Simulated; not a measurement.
# Simulated STM of Rh(311), part 2 of 3

What would an STM show on Rh(311) at several biases?

Plane-wave DFT, PBE, built-in PAW (the session's first sound run).

So far, work function, upper face (eV): step 2 (relaxing the slab) 4.81.

## Step 3: Band densities for the images

This step: plane-wave DFT, PBE, built-in PAW; Tersoff-Hamann images.

In the Tersoff-Hamann model the current follows the density of the states between the Fermi level and the bias, at the tip's place. That density is a faint tail, so the mesh is dense, empty bands are added and converged tightly, and narrow windows give the spectrum.

input.yaml reads:

```yaml
crystal:
  lattice:
    - [2.68700577, -1.5e-09, 0.0]
    - [-1.3435028825, 4.4558949708, 0.0]
    - [0.0, 0.0, 25.0202017658]
  atoms:
    - { symbol: Rh, position: [0.81818182, 0.63636364, 0.3397254778] }
    - { symbol: Rh, position: [0.09090909, 0.18181818, 0.3855181984] }
    - { symbol: Rh, position: [0.3644806649, 0.7285387872, 0.4302072152] }
    - { symbol: Rh, position: [0.6367896856, 0.2728991673, 0.4779587414] }
    - { symbol: Rh, position: [0.9081006107, 0.8153545636, 0.5226956907] }
    - { symbol: Rh, position: [0.178773939, 0.3573186858, 0.5686234566] }
    - { symbol: Rh, position: [0.455191581, 0.9088833482, 0.6181579508] }
    - { symbol: Rh, position: [0.7279292947, 0.455024445, 0.6572451868] }
kpoints:
  mp_grid: { grid: [24, 14, 1] }
hamiltonian:
  xc: pbe
scf:
  occupations: { method: fermi_dirac, width: 0.05 }
  convergence: { dr2_threshold: 1.0e-09 }
  n_extra_bands: 18
efield:
  axis: 3
  dipole_correction: true
  ramp_position: 0.97
  ramp_width: 0.06
output:
  band_densities:
    - { e_range: [-0.1, 0] }
    - { e_range: [-0.5, 0] }
    - { e_range: [-1.0, 0] }
    - { e_range: [0, 0.1] }
    - { e_range: [0, 0.5] }
    - { e_range: [0, 1.0] }
    - { e_range: [-2.0, -1.8] }
    - { e_range: [-1.8, -1.6] }
    - { e_range: [-1.6, -1.4] }
    - { e_range: [-1.4, -1.2] }
    - { e_range: [-1.2, -1.0] }
    - { e_range: [-1.0, -0.8] }
    - { e_range: [-0.8, -0.6] }
    - { e_range: [-0.6, -0.4] }
    - { e_range: [-0.4, -0.2] }
    - { e_range: [-0.2, 0.0] }
    - { e_range: [0.0, 0.2] }
    - { e_range: [0.2, 0.4] }
    - { e_range: [0.4, 0.6] }
    - { e_range: [0.6, 0.8] }
    - { e_range: [0.8, 1.0] }
    - { e_range: [1.0, 1.2] }
    - { e_range: [1.2, 1.4] }
    - { e_range: [1.4, 1.6] }
    - { e_range: [1.6, 1.8] }
    - { e_range: [1.8, 2.0] }
  band_residual_tolerance: 0.0001
  dos: { projected: true, e_range: [-5, 4] }
  write_potential: true
  write_density: true
  volumetric_format: npy
```

On the command line:

```
$ dft run input.yaml --threads 4 --pin off --max-ram 6144MiB --backend cpu --events-out ev --progress --plain --runs-dir out
```

Numbers of over 12 decimals in the logs are rounded to 6 here.

Log:

```text
[...]
Crystal: 8 atoms, lattice volume = 299.567 Å³
Basis set: ecut = 420 eV, 5881 PW (Γ)
Bands: 86, of which v1, the nominal top of the filled ones, is band 68 counted from 1 (67 counted from 0)
Symmetry: 1 space group operations
[...]
k-points: 170 of 336 (time reversal used)
[...]
SCF iter   1: F=—  HF=-51219.476008 eV  |F-HF|=—  |Δ(HF+E_count)|=         —  Δρ=8.34e-3  dr2=8.84e-1  ethr=1.77e-3  p=-0.010 e·Å  D=-6.20e-3 V/Å  ΔV_dip=0.16 eV  dr2_dipole=9.07e-4  V_vac-E_F(+/−)=4.68/4.52 eV  ⟨swp⟩=8.1  Hψ=68168  notcnv=0  defer=485
[...]
SCF iter  11: F=-51219.457508 eV  HF=-51219.457508 eV  |F-HF|=2.04e-10  |Δ(HF+E_count)|=   5.44e-9  Δρ=2.17e-7  dr2=1.42e-10  ethr=1.00e-12  p=-0.007 e·Å  D=-4.29e-3 V/Å  ΔV_dip=0.11 eV  dr2_dipole=1.77e-16  V_vac-E_F(+/−)=4.82/4.71 eV  ⟨swp⟩=19.1  Hψ=54036  notcnv=0
SCF 1 converged in 11 iterations: F = -51219.457508 eV  dr2 = 1.42e-10
[...]
NSCF: frozen V_eff on 19 k-points
efield: sawtooth ramp at fractional position 0.9700 (kept from the solve that this one continues, or follows in the run), width 0.0600; the density the first Hamiltonian is built on has a dipole p = -0.007 e·Å; the dipole correction subtracts the counter field D = -4.29e-3 V/Å, which shifts the + side's vacuum level by +0.11 eV against the − side's; the planar-averaged density in the ramp window peaks in size at 3.1e-6 e/Å³
WARN: The output density's exchange-correlation potential varies sharply where the density is thin. Do not read a vacuum level from v_tot or v_xc, or from such a field of the output density. On a cell that repeats whose density bears no net charge and no dipole along the vacuum's axis use v_es (v_loc + v_h of the components); under efield.dipole_correction with no amplitude use v_es + v_field, which holds any externa [...]
SCF converged after 11 iterations
Free energy (F): -51219.457508 eV
[...]
Internal energy: -51219.350609 eV  (E = F + TS)
E sigma→0 (E₀):  -51219.404059 eV
Entropy (-TS):   -0.106899 eV (-13.362 meV/atom)
Fermi energy:    5.187517 eV
Dipole field:    D = -0.004290 V/Å  (p = -0.007102 e·Å, saw-weighted, corrected)
Work function:   Φ+ = 4.8218 eV   Φ− = 4.7145 eV
[...]
--- Band table (eV; the first three rows and the last of 170) ---
  k-point 0: bands = [... 64 lower, 4.3559, 4.3763, 4.4293, 4.7495, 5.0308, 5.3068, 5.3293, 5.6286, ... 14 higher]
  k-point 1: bands = [... 64 lower, 4.3180, 4.3876, 4.4666, 4.7880, 4.9950, 5.2182, 5.3567, 5.6619, ... 14 higher]
  k-point 2: bands = [... 64 lower, 4.4088, 4.4144, 4.5144, 4.8658, 4.9094, 5.1266, 5.3441, 5.6526, ... 14 higher]
  k-point 169: bands = [... 64 lower, 5.4267, 5.5293, 5.6068, 5.6576, 5.7700, 5.8721, 6.1284, 6.2303, ... 14 higher]
--- Band densities, each state counted as filled ---
  window                                       electrons  max residual (eV)  cut levels
  e_range: [-0.1, 0]                            1.339286             5.2e-6           0
  e_range: [-0.5, 0]                            7.000000             5.2e-6           0
  e_range: [-1, 0]                             13.541667             5.2e-6           0
  e_range: [0, 0.1]                             1.250000             2.1e-5           0
  e_range: [0, 0.5]                             6.940476             4.4e-5           0
  e_range: [0, 1]                              12.375000             5.0e-5           0
  e_range: [-2, -1.8]                           2.327381             2.9e-6           0
  e_range: [-1.8, -1.6]                         2.738095             3.0e-6           0
  e_range: [-1.6, -1.4]                         2.232143             2.9e-6           0
  e_range: [-1.4, -1.2]                         2.571429             3.1e-6           0
  e_range: [-1.2, -1]                           2.351190             3.2e-6           0
  e_range: [-1, -0.8]                           2.845238             3.2e-6           0
  e_range: [-0.8, -0.6]                         2.517857             3.1e-6           0
  e_range: [-0.6, -0.4]                         2.553571             3.1e-6           0
  e_range: [-0.4, -0.2]                         2.964286             3.2e-6           0
  e_range: [-0.2, 0]                            2.660714             5.2e-6           0
  e_range: [0, 0.2]                             2.553571             3.0e-5           0
  e_range: [0.2, 0.4]                           3.011905             3.7e-5           0
  e_range: [0.4, 0.6]                           3.119048             5.0e-5           0
  e_range: [0.6, 0.8]                           2.494048             4.9e-5           0
  e_range: [0.8, 1]                             1.196429             3.1e-5           0
  e_range: [1, 1.2]                             0.595238             4.1e-5           0
  e_range: [1.2, 1.4]                           0.369048             2.5e-5           0
  e_range: [1.4, 1.6]                           0.458333             3.5e-5           0
  e_range: [1.6, 1.8]                           0.428571             3.4e-5           0
  e_range: [1.8, 2]                             0.446429             3.4e-5           0
```

Wall time 4 min (4 threads of Arm Neoverse V1, shared host); peak memory 4 GiB.

The column dr2 measures how far the density is from self-consistency, as an energy; F and HF (Harris–Foulkes) agree once it is small.

This step gave:

```yaml
energy_at_zero_smearing: -51219.4041 eV
work_function_upper_face: 4.822 eV
work_function_lower_face: 4.714 eV
dipole_along_the_normal: -0.007102 e·Å
decay_constant_at_minus_0p1_v: 1.195 Å⁻¹
decay_constant_at_minus_0p5_v: 1.239 Å⁻¹
decay_constant_at_minus_1_v: 1.242 Å⁻¹
decay_constant_at_plus_0p1_v: 1.163 Å⁻¹
decay_constant_at_plus_0p5_v: 1.146 Å⁻¹
decay_constant_at_plus_1_v: 1.108 Å⁻¹
step_between_the_vacuum_levels: 0.1073 eV
```

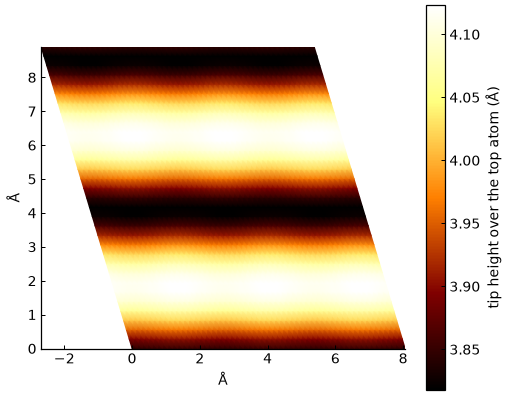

Tip height over the top atom over a1 and a2. Constant current at the density 3.739e-06 e/Å^3, sample bias +0.1 V. The cell is repeated, with its origin at the lower left corner.

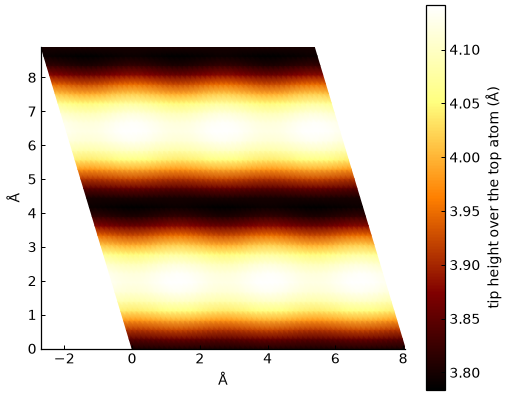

Tip height over the top atom over a1 and a2. Constant current at the density 2.119e-05 e/Å^3, sample bias +0.5 V. The cell is repeated, with its origin at the lower left corner.

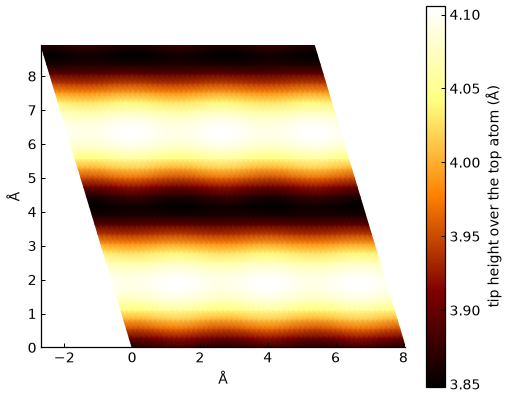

Tip height over the top atom over a1 and a2. Constant current at the density 2.498e-06 e/Å^3, sample bias -0.1 V. The cell is repeated, with its origin at the lower left corner.

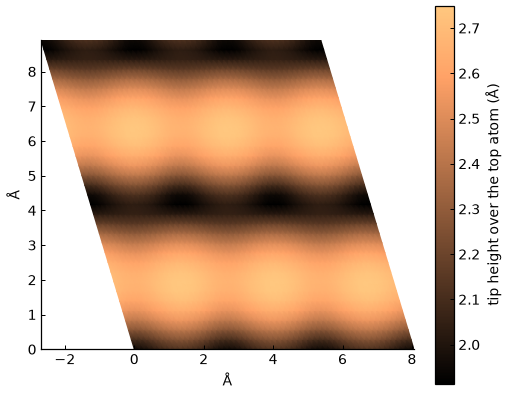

Tip height over the top atom over a1 and a2. Constant current at the density 5.843e-04 e/Å^3, sample bias -0.5 V. The cell is repeated, with its origin at the lower left corner.

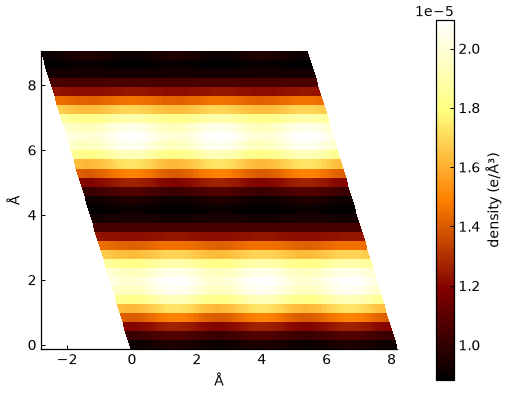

Density over a1 and a2. Constant height 4 Å over the top atom, sample bias -0.5 V. The cell is repeated, with its origin at the lower left corner.

The local density of states 4 A over the top atom by energy, zero at the Fermi level; values in e/(Å³ eV):

```
energy (eV)  mean over the cell  over Rh (atom 8)
      -1.90              3.6e-6            4.9e-6
      -1.70              5.4e-6            7.0e-6
      -1.50              5.7e-6            6.1e-6
      -1.30              9.7e-6            1.1e-5
      -1.10              1.1e-5            1.4e-5
      -0.90              2.0e-5            2.4e-5
      -0.70              2.1e-5            2.6e-5
      -0.50              3.0e-5            4.2e-5
      -0.30              3.2e-5            4.7e-5
      -0.10              2.6e-5            3.6e-5
      -0.05              2.5e-5            3.2e-5
       0.05              3.7e-5            5.0e-5
       0.10              3.1e-5            4.2e-5
       0.30              4.4e-5            6.5e-5
       0.50              5.4e-5            7.3e-5
       0.70              7.8e-5            1.0e-4
       0.90              2.7e-5            3.7e-5
       1.10              7.5e-5            9.4e-5
       1.30              6.0e-5            7.3e-5
       1.50              4.4e-5            5.8e-5
       1.70              7.4e-5            9.2e-5
       1.90              4.0e-5            5.2e-5
```

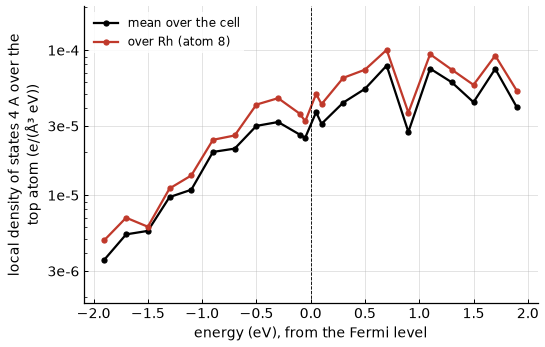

Local density of states 4 A over the top atom against energy.

States from 0 to 0.5 eV. The planar mean of the window's density by height over the top atom:

| height over the top atom (Å) | planar mean of the window's density (e/Å³) |
| --- | --- |
| 1.50 | 0.00552 |
| 1.75 | 0.00325 |
| 2.00 | 0.00188 |
| 2.25 | 0.00108 |
| 2.50 | 6.2e-4 |
| 2.75 | 3.6e-4 |
| 3.00 | 2.1e-4 |
| 3.25 | 1.2e-4 |
| 3.50 | 6.6e-5 |
| 3.75 | 3.8e-5 |
| 4.00 | 2.1e-5 |
| 4.25 | 1.2e-5 |
| 4.50 | 6.7e-6 |
| 4.75 | 3.7e-6 |
| 5.00 | 2.1e-6 |
| 5.25 | 1.2e-6 |
| 5.50 | 6.6e-7 |
| 5.75 | 3.7e-7 |
| 6.00 | 2.1e-7 |
| 6.25 | 1.2e-7 |
| 6.50 | 6.6e-8 |
| 6.75 | 3.7e-8 |
| 7.00 | 2.1e-8 |

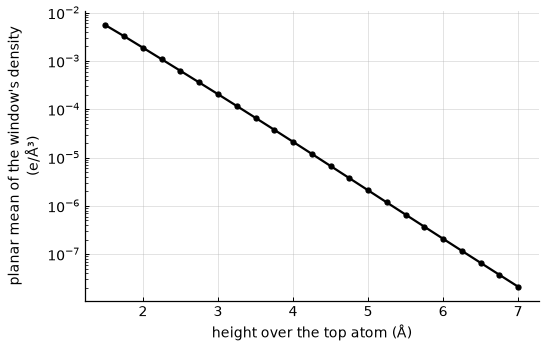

Planar mean of the window's density against height over the top atom.

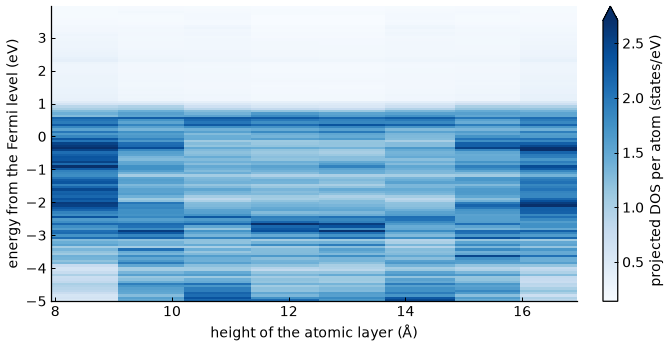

Projected DOS per atom over height of the atomic layer and energy from the Fermi level. Layers: Rh Rh Rh Rh Rh Rh Rh Rh from below.

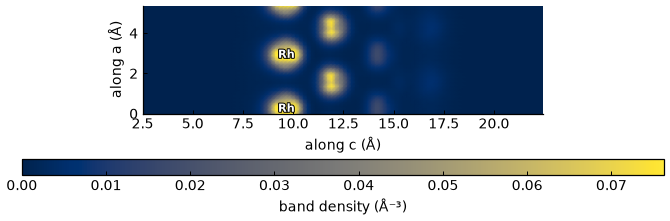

Band density in the ca plane at fractional y = 0.182, with atoms of Rh within 0.2 Å of it. The far vacuum is left out of the map.

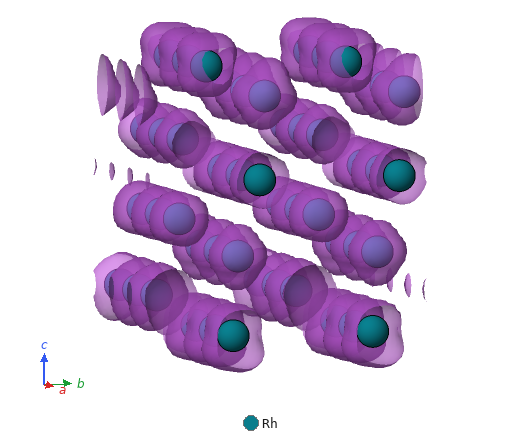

Surface of band density = 0.015 Å⁻³, which holds about 70 % of the integral of its size. 3×2×1 cells are drawn.

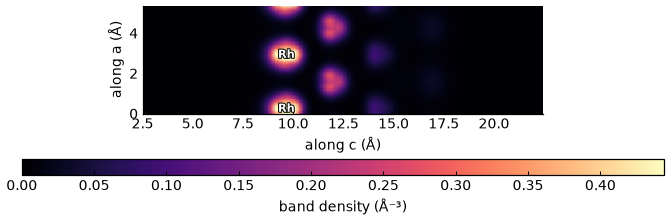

Band density in the ca plane at fractional y = 0.182, with atoms of Rh within 0.2 Å of it. The far vacuum is left out of the map.

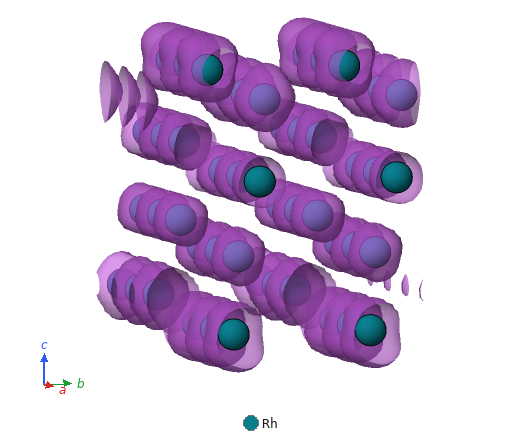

Surface of band density = 0.078 Å⁻³, which holds about 70 % of the integral of its size. 3×2×1 cells are drawn.

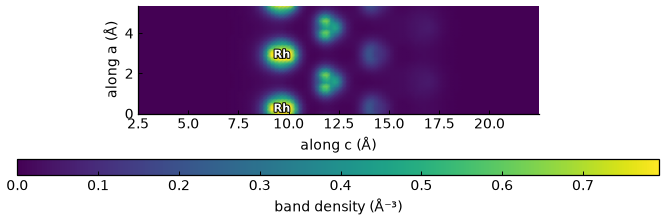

Band density in the ca plane at fractional y = 0.182, with atoms of Rh within 0.2 Å of it. The far vacuum is left out of the map.

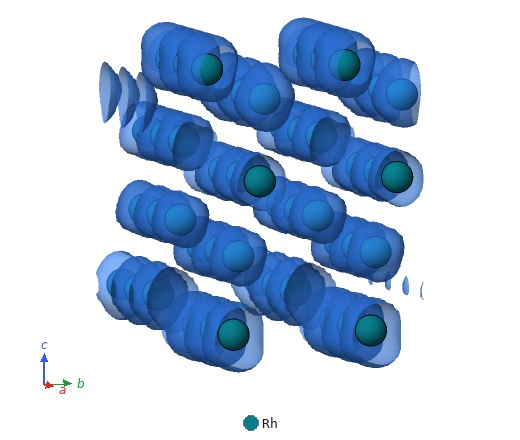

Surface of band density = 0.14 Å⁻³, which holds about 70 % of the integral of its size. 3×2×1 cells are drawn.

By hand: a state at energy E under a flat barrier decays with κ = 0.512 √(barrier in eV) Å⁻¹. For the window at +0.1 V the mean barrier is 4.82 − (+0.05) = 4.77 eV, so κ = 1.12 Å⁻¹ for states at the zone centre; the fit gives 1.16 Å⁻¹. It is larger, as for states with momentum along the surface, which decay faster.

Over the biases and setpoints the corrugation runs from 0.26 to 0.86 Å.

[end of part 2 of 3]

[Logs are printed without paths, hosts, clocks, repeated set-up lines and the standing remarks that a program may print on its own settings, such as how far it seeks lower states.]

[Hosts, paths, dates, database ids (printed as entryN), source tags and the programs' standing remarks are cut or masked in the printed files.]
